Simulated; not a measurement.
**Single-point calculation of Cm**

Cm (P6₃/mmc, 4 atoms in the cell), computed with DFT PBE, scalar-relativistic, plane waves, PAW, spin-polarised.

It belongs to a series of runs on one base structure; here: antiferromagnetic in the cell, signs ++--. Figures and captions count atoms from 1; the log counts them from 0 in places.

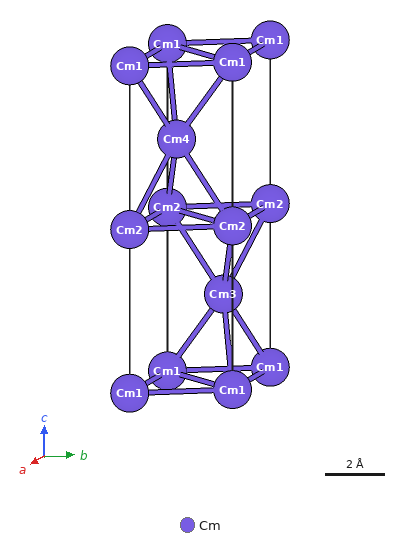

*The input geometry (ball-and-stick view of the cell of the calculation, seen slightly off an axis; atoms are numbered from 1 in the order of the input).*

Near neighbours in the crystal (not all of them lie inside the picture): Cm has 12 Cm at 3.50 to 3.53 Å.

The input:
```yaml
crystal:
  lattice:
    - [3.5275048755, 0.0, 0.0]
    - [-1.7637524378, 3.0549088341, 0.0]
    - [0.0, 0.0, 11.4055012426]
  atoms:
    - { symbol: Cm, position: [0.0, 0.0, 0.0], spin: 7.0 }
    - { symbol: Cm, position: [0.0, 0.0, 0.5], spin: 7.0 }
    - { symbol: Cm, position: [0.3333333333, 0.6666666667, 0.25], spin: -7.0 }
    - { symbol: Cm, position: [0.6666666667, 0.3333333333, 0.75], spin: -7.0 }
basis:
  ecutwfc: 600
  ecutrho_ratio: 5
kpoints:
  mp_grid: { grid: [14, 14, 4] }
hamiltonian:
  xc: pbe
scf:
  occupations: { method: gaussian, width: 0.05 }
output:
  forces: true
  stress: true
  eigenvalues: true
  populations: true
  write_density: true
  write_potential: true
  elf: true
  volumetric_format: npy
magnetization:
  spin_polarized: true
```

Machine: 2 threads of an x86-64 CPU, shared host.

Launch command:
```bash
dft run input.yaml --threads 2 --pin off --max-ram 2662MiB --backend cpu --events-out ev --progress --plain --runs-dir out
```

What the program printed:
```
Cm: projections on atomic orbitals take those of the free atom [Xe 4f14 5d10] 5f7 6s2 6p6 6d1 7s2, of charge +0.00 (hamiltonian.pseudopotentials.projection_atoms); the dataset's partial waves leave at most 1.5e-4 of an orbital's norm unspanned inside its sphere
Engine: dft, x86_64-unknown-linux-gnu
Pseudopotentials: kind: paw
Pseudopotential: Cm, paw, valence charge 18, recommended cutoff 420 eV (normal), Cm.paw
Functional definition: PBE
  parameter kappa = 0.804
  parameter beta = 0.06672455060314922
  exchange = pbe_x(kappa = kappa, mu = beta*pi^2/3)
  correlation = pbe_c(beta = beta)
Crystal: 4 atoms, lattice volume = 122.908 Å³
Basis set: ecut = 600 eV, 4071 PW (Γ), exchange–correlation on 64×64×216 points (8 copies of the dense FFT grid, shifted against one another)
Bands: 60, of which v1, the nominal top of the filled ones, is band 36 counted from 1 (35 counted from 0)
Symmetry: 24 space group operations
Space group: P63/mmc (ITA 194), of the structure as read, at distance tolerance 5.0e-5 Å
Magnetic group: BNS 194.263 (UNI 1493), of the structure as read, at distance tolerance 5.0e-5 Å
k-points: 72 of 784
Non-local potential: Cm, projectors of the file, l = 0: 3, l = 1: 2, l = 2: 2, l = 3: 3
PAW form: soft (Blöchl's): semilocal exchange-correlation on the pseudo side does not see the compensation charge
PAW one-centre angular grid: Cm, 590 points (default); XC on 64 Gauss nodes
Initial density: superposition of atomic densities (chi_scale 0.1, normalization cell)
Starting moments: Σ|m| = 28 μB on 4 of 4 sites
Starting magnetic order: compensated ferrimagnet; no operation exchanges its spin sublattices
Initial wavefunctions: pseudopotential atomic-orbital guess
Functional: x = pbe(κ = 0.804, μ = 0.2195149727645171), c = pbe(β = 0.06672455060314922)
iter 1 solved again at ethr=7.13e-4 eV; its pass at ethr=3.10e-3 eV (dr2=5.13e-1 eV) is discarded
SCF iter   1: F=—  HF=-64777.306693 eV  |F-HF|=—  |Δ(HF+E_count)|=         —  Δρ=1.22e-2 (↑1.20e-2 ↓1.22e-2)  dr2=5.12e-1  dr2_m=5.72e-2  M=0.054 μB ∫|m|=28.261 μB  β_m=0.30  ethr=7.13e-4  ⟨swp⟩=1.9  Hψ=37107  notcnv=0
Mixer restart at iter 1: flushing history
preconditioner: auto → Kerker (q_TF=auto, 2.496 Å⁻¹)  [metal: Δε(μ)=0.014 eV  Ē_g=10.701 eV  σ=0.050 eV  W_gap=0.15  n_scr=38 (ndim 8)  ℏωp=26.8 eV  f_vac=0.000  D(μ)=5.84/eV (n_scr^D=52)]
spin=Collinear: Kerker preconditioning applied to the charge; magnetization (m = ρ↑ − ρ↓) channel mixes plain (no charge-response kernel on spin).
SCF iter   2: F=—  HF=-64777.262880 eV  |F-HF|=—  |Δ(HF+E_count)|=   4.38e-2  Δρ=8.33e-3 (↑8.21e-3 ↓8.33e-3)  dr2=2.64e-1  dr2_m=2.42e-2  M=0.065 μB ∫|m|=28.385 μB  β_m=0.63  ethr=7.12e-4  ⟨swp⟩=2.0  Hψ=12060  notcnv=0
SCF iter   3: F=—  HF=-64777.222237 eV  |F-HF|=—  |Δ(HF+E_count)|=   4.06e-2  Δρ=1.73e-3 (↑1.73e-3 ↓1.70e-3)  dr2=1.08e-2  dr2_m=1.49e-3  M=0.104 μB ∫|m|=28.691 μB  β_m=0.72  ethr=3.67e-4  ⟨swp⟩=2.1  Hψ=15792  notcnv=0  defer=85
SCF iter   4: F=—  HF=-64777.231037 eV  |F-HF|=—  |Δ(HF+E_count)|=   8.80e-3  Δρ=1.07e-3 (↑1.07e-3 ↓9.91e-4)  dr2=3.25e-3  dr2_m=1.55e-4  M=0.123 μB ∫|m|=28.740 μB  β_m=0.86  ethr=1.50e-5  ⟨swp⟩=2.0  Hψ=15580  notcnv=0  defer=2368
SCF iter   5: F=—  HF=-64777.237104 eV  |F-HF|=—  |Δ(HF+E_count)|=   6.07e-3  Δρ=5.54e-4 (↑5.54e-4 ↓4.91e-4)  dr2=2.75e-4  dr2_m=2.49e-4  M=0.139 μB ∫|m|=28.731 μB  β_m=0.93  ethr=4.51e-6  ⟨swp⟩=2.0  Hψ=14284  notcnv=0  defer=2368
SCF iter   6: F=—  HF=-64777.238040 eV  |F-HF|=—  |Δ(HF+E_count)|=   9.36e-4  Δρ=1.56e-4 (↑1.56e-4 ↓1.22e-4)  dr2=3.64e-5  dr2_m=1.32e-5  M=0.149 μB ∫|m|=28.729 μB  β_m=0.97  ethr=3.81e-7  ⟨swp⟩=2.0  Hψ=13835  notcnv=0  defer=2368
SCF iter   7: F=—  HF=-64777.238146 eV  |F-HF|=—  |Δ(HF+E_count)|=   1.05e-4  Δρ=3.97e-5 (↑3.97e-5 ↓2.80e-5)  dr2=3.73e-6  dr2_m=4.03e-7  M=0.154 μB ∫|m|=28.727 μB  β_m=0.98  ethr=5.06e-8  ⟨swp⟩=2.0  Hψ=13738  notcnv=0  defer=2368
SCF iter   8: F=—  HF=-64777.238151 eV  |F-HF|=—  |Δ(HF+E_count)|=   5.10e-6  Δρ=1.64e-5 (↑1.11e-5 ↓1.64e-5)  dr2=9.06e-7  dr2_m=4.54e-8  M=0.155 μB ∫|m|=28.726 μB  β_m=0.86  ethr=5.18e-9  ⟨swp⟩=2.0  Hψ=13596  notcnv=0  defer=2368
SCF iter   9: F=—  HF=-64777.238151 eV  |F-HF|=—  |Δ(HF+E_count)|=   9.84e-8  Δρ=3.45e-6 (↑3.45e-6 ↓2.43e-6)  dr2=2.48e-8  dr2_m=5.29e-9  M=0.155 μB ∫|m|=28.726 μB  β_m=0.93  ethr=1.26e-9  ⟨swp⟩=2.0  Hψ=13586  notcnv=0  defer=2368
SCF iter  10: F=-64777.238151 eV  HF=-64777.238151 eV  |F-HF|=5.68e-9  |Δ(HF+E_count)|=   2.32e-8  Δρ=1.93e-6 (↑1.93e-6 ↓1.41e-6)  dr2=1.01e-8  dr2_m=8.20e-10  M=0.155 μB ∫|m|=28.726 μB  ethr=3.45e-11  ⟨swp⟩=9.3  Hψ=53818  notcnv=0
SCF 1 converged in 10 iterations: F = -64777.238151 eV  dr2 = 1.01e-8
  greatest PAW one-centre occupation: 0.995 electrons in one spin orbital (limit 2), on the Cm atom at site 1 (counted from 0), in its partial waves of l = 0
```

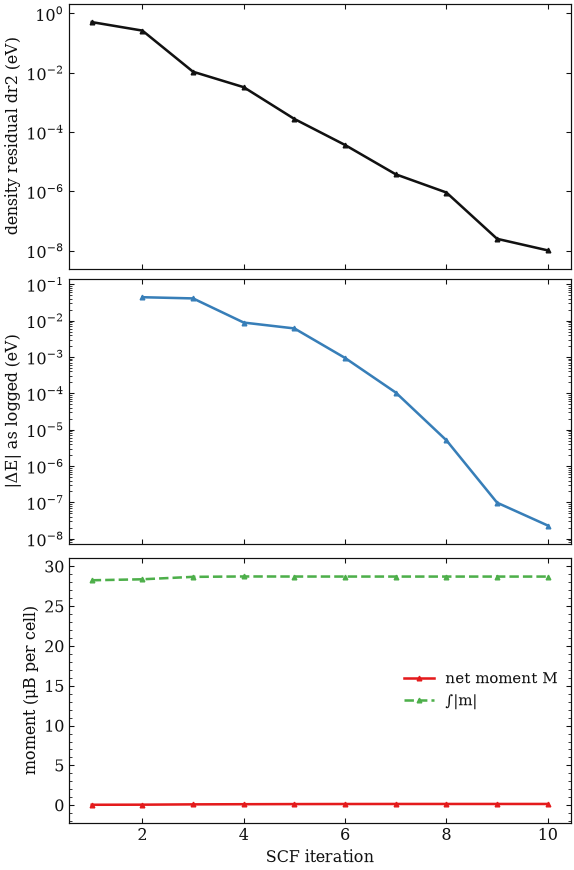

*Convergence of the self-consistent field: density residual dr2, size of the energy change and magnetic moment against the SCF iteration.*

The residual falls at every step. The net moment goes from 0.1 to 0.2 μB per cell.

```
SCF converged after 10 iterations
Magnetization: 0.1554 μB (36.0777 up, 35.9223 down)
Absolute magnetization: 28.7263 μB (∫|ρ↑−ρ↓|, with the PAW one-centre terms)
Spin contamination: 14.1283 ħ² per cell (⟨S²⟩ above its minimum at these occupations)
Per-site moments (μB) at R_I (Å): [(6.9950302663057276, 1.4454052216354627), (6.9950302663057276, 1.4454052216354627), (-6.943201800978479, 1.4454052216354627), (-6.943201800978478, 1.4454052216354627)]
Free energy (F): -64777.238151 eV
Harris-Foulkes:  -64777.238151 eV  (|F-HF|=5.68e-9)
Internal energy: -64777.231145 eV  (E = F + TS)
E sigma→0 (E₀):  -64777.234648 eV
Entropy (-TS):   -0.007005 eV (-1.751 meV/atom)
Fermi energy:    15.307376 eV
--- Per-component energies (eV) ---
  E_band       = 113.114831
  E_kinetic    = 1429.906710
  E_local      = -7041.105393  (includes V_loc(G=0)·N_el)
  E_nonlocal   = 3127.074718
  E_hartree    = 2637.872316
  E_xc         = -704.438217
  E_vxc        = -769.576030  (∫ρ·V_xc dr)
  E_paw        = -55622.336759  (= ΣΔE_a)
  E_vpaw       = -1908.939304  (= ΣTr[D̂ρ^β])
  E_aug_tail   = 0.000001  (compensation charges beyond the density's cutoff)
  E_ewald      = -8604.204522
  E_smearing   = -0.007005  (= −TS)
  E_closure    = 0.000000  (closes the sum)
  Σ components = -64777.238151   (vs F -64777.238151, Δ=0.00e0)
--- Forces (eV/Å), atoms counted from 1 ---
  atom   1  Cm     0.00000000    -0.00000000     0.00000000
  atom   2  Cm    -0.00000000     0.00000000     0.00000000
  atom   3  Cm     0.00000000     0.00000000     0.00000000
  atom   4  Cm    -0.00000000    -0.00000000     0.00000000
  max |Σ_I F_I| component: 2.31e-18 eV/Å
--- Stress (GPa, compression-positive) ---
        0.222535       0.000000       0.000000
        0.000000       0.222535       0.000000
        0.000000       0.000000      -1.359691
  P = ⅓ Tr σ = -0.3049 GPa (-3.049 kbar)
--- Band table (eV; the first three rows and the last of 144) ---
  k-point 0 ↑: bands = ["-36.4828", "-36.4826", "-32.7357", "-32.7351", "-6.6531", "-6.5237", "-6.0229", "-6.0229", "-6.0205", "-6.0205", "-3.8578", "-3.6198", "-3.1823", "-3.1823", "-3.1777", "-3.1777", "9.6523", "11.1818", "11.9034", "11.9934", "12.0180", "12.2399", "12.2489", "12.3135", "12.3135", "12.3276", "12.3276", "12.4598", "12.4598", "12.4600", "12.4600", "12.6231", "12.6341", "12.6342", "15.2939", "15.6302", "15.6575", "15.8760", "16.0133", "16.0133", "16.1466", "16.1466", "16.1679", "16.1679", "16.4455", "16.4455", "16.6838", "16.6838", "16.8506", "16.8506", "16.9928", "17.1585", "17.2000", "17.2000", "17.7158", "18.0652", "18.0652", "18.1406", "18.5817", "18.5817"]
  k-point 1 ↑: bands = ["-36.4828", "-36.4826", "-32.7356", "-32.7352", "-6.6352", "-6.5438", "-6.0225", "-6.0225", "-6.0208", "-6.0208", "-3.8220", "-3.6539", "-3.1816", "-3.1816", "-3.1784", "-3.1784", "9.7998", "10.7850", "11.9678", "11.9902", "12.1392", "12.2341", "12.3157", "12.3157", "12.3256", "12.3256", "12.3357", "12.4597", "12.4597", "12.4598", "12.4598", "12.6149", "12.6341", "12.6342", "15.3852", "15.6160", "15.6757", "15.8387", "16.0315", "16.0315", "16.1387", "16.1387", "16.1728", "16.1728", "16.3640", "16.3640", "16.6838", "16.6838", "16.9727", "16.9727", "17.0640", "17.2185", "17.2185", "17.2707", "17.6091", "17.9255", "18.0378", "18.0378", "18.3741", "18.3741"]
  k-point 2 ↑: bands = ["-36.4827", "-36.4827", "-32.7354", "-32.7354", "-6.5907", "-6.5907", "-6.0217", "-6.0217", "-6.0217", "-6.0217", "-3.7371", "-3.7371", "-3.1800", "-3.1800", "-3.1800", "-3.1800", "10.2119", "10.2119", "11.9819", "11.9819", "12.2008", "12.2008", "12.3207", "12.3207", "12.3207", "12.3207", "12.4596", "12.4596", "12.4596", "12.4596", "12.5408", "12.5408", "12.6342", "12.6342", "15.5473", "15.5473", "15.7423", "15.7423", "16.0803", "16.0803", "16.0803", "16.0803", "16.2481", "16.2481", "16.2481", "16.2481", "16.6838", "16.6838", "17.1596", "17.1596", "17.1596", "17.1596", "17.3209", "17.3209", "17.5442", "17.5442", "18.1070", "18.1070", "18.1070", "18.1070"]
  k-point 71 ↓: bands = ["-36.4160", "-36.4160", "-32.6835", "-32.6835", "-6.7500", "-6.7500", "-6.6055", "-6.6055", "-6.3626", "-6.3626", "-4.0285", "-4.0285", "-3.8584", "-3.8584", "-3.5789", "-3.5789", "12.1337", "12.1337", "12.2800", "12.2800", "12.3092", "12.3092", "12.3309", "12.3309", "12.3802", "12.3802", "12.4972", "12.4972", "12.5393", "12.5393", "14.1676", "14.1676", "14.6362", "14.6362", "15.0401", "15.0401", "15.3177", "15.3177", "15.8239", "15.8239", "16.0616", "16.0616", "16.1325", "16.1325", "16.1658", "16.1658", "16.3523", "16.3523", "16.4800", "16.4800", "16.5421", "16.5421", "16.9497", "16.9497", "17.5654", "17.5654", "18.8502", "18.8502", "20.2407", "20.2407"]
--- Löwdin populations: 4 sites ---
  site symbol       q [e]    m [muB]
     0     Cm     17.9916     7.3312
     1     Cm     17.9916     7.3312
     2     Cm     17.9790    -7.2543
     3     Cm     17.9790    -7.2543
  spilling = 0.000816 (of n_electrons = 72.000000)
```

File populations.tsv:
```
# site	symbol	l	j	q_up	q_dn
# orbitals = lowdin
# n_electrons = 72.000000
# spilling = 0.000816
# projection_atom_Cm: [Xe 4f14 5d10] 5f7 6s2 6p6 6d1 7s2
0	Cm	0_6S	-	0.965544	0.970186
0	Cm	0_7S	-	0.373194	0.310177
0	Cm	1_6P	-	2.954824	2.934730
0	Cm	2_6D	-	1.434950	0.882065
0	Cm	3_5F	-	6.932898	0.233010
1	Cm	0_6S	-	0.965544	0.970186
1	Cm	0_7S	-	0.373194	0.310177
1	Cm	1_6P	-	2.954824	2.934730
1	Cm	2_6D	-	1.434950	0.882065
1	Cm	3_5F	-	6.932898	0.233010
2	Cm	0_6S	-	0.970320	0.965543
2	Cm	0_7S	-	0.312707	0.369270
2	Cm	1_6P	-	2.936415	2.954814
2	Cm	2_6D	-	0.900116	1.395339
2	Cm	3_5F	-	0.242818	6.931706
3	Cm	0_6S	-	0.970320	0.965543
3	Cm	0_7S	-	0.312707	0.369270
3	Cm	1_6P	-	2.936415	2.954814
3	Cm	2_6D	-	0.900116	1.395339
3	Cm	3_5F	-	0.242818	6.931706
```

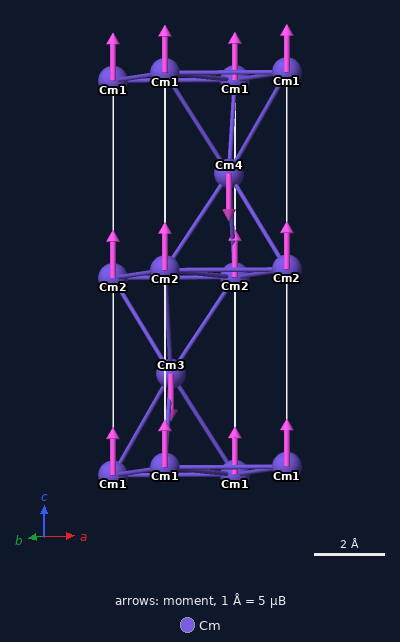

*Magnetic moments of the sites as pink arrows (ball-and-stick view of the cell of the calculation, seen at an oblique angle; atoms are numbered from 1 in the order of the input); small moments hardly show. The run is collinear, so the axis drawn is arbitrary.*

Site moments: Cm1, Cm2 (7.00 μB); Cm3, Cm4 (−6.94 μB). They are counted near the atoms and needn't add up to the moment of the cell.

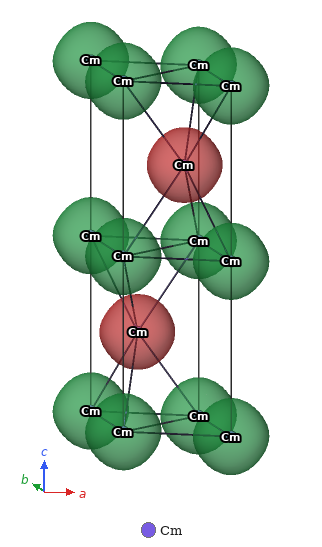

*Isosurfaces of the magnetisation density (up minus down) at +0.1 (green) and −0.1 e/Å³ (red), seen slightly off an axis. Sticks mark near contacts. The outline is the cell set on symmetry axes of the magnetic structure.*

The cell of the calculation (4 atoms) carries 0.2 μB net. The plotted fields are those of the smooth pseudo-waves, so they aren't physical inside the PAW spheres.

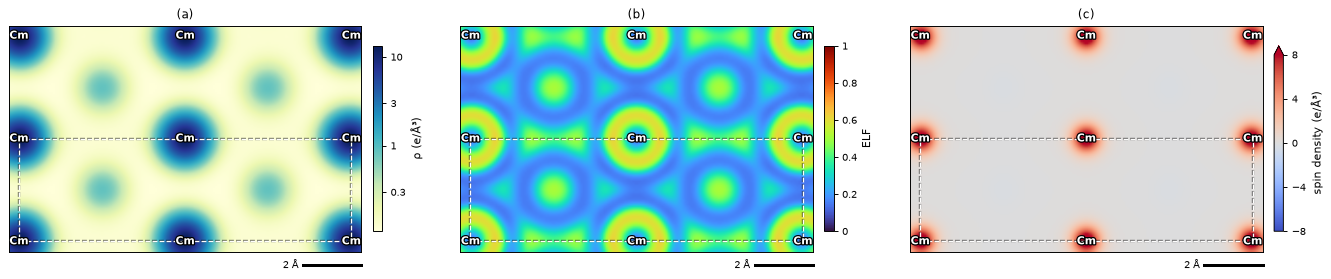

*(a) valence pseudo-density; (b) electron localisation function; (c) spin density on the (11̄0) plane of the conventional cell of the magnetic structure.*

The plane passes through Cm nuclei. Cm–Cm (3.53 Å): ρ is about 0.13 e/Å³ halfway; the ELF is about 0.15 at the midpoint (no shared electron pair). Away from the nuclei the density in this plane falls to 0.11 e/Å³ at its lowest. The strong features right at Cm lie inside the PAW spheres (semicore, d or f shells) and say nothing about bonding. The cell of the calculation (4 atoms) carries 0.2 μB net.

Summary:

- outcome: converged
- space group (tolerance 0.01 Å): P6₃/mmc (194)
- electrons treated: 72
- free energy: −64777.2382 eV
- Fermi energy: 15.307 eV
- gap on the k-point mesh: none (metallic)
- net moment of the cell: 0.16 μB
- integrated absolute moment: 28.73 μB
- pressure: −0.30 GPa
- largest force (length of the vector): under 0.001 eV/Å
- wall time: 41 s (CPU time 80 s)
- peak memory: 1.4 GiB

The electronic state found may not be the lowest one. Spin–orbit coupling is left out, which matters for Cm.
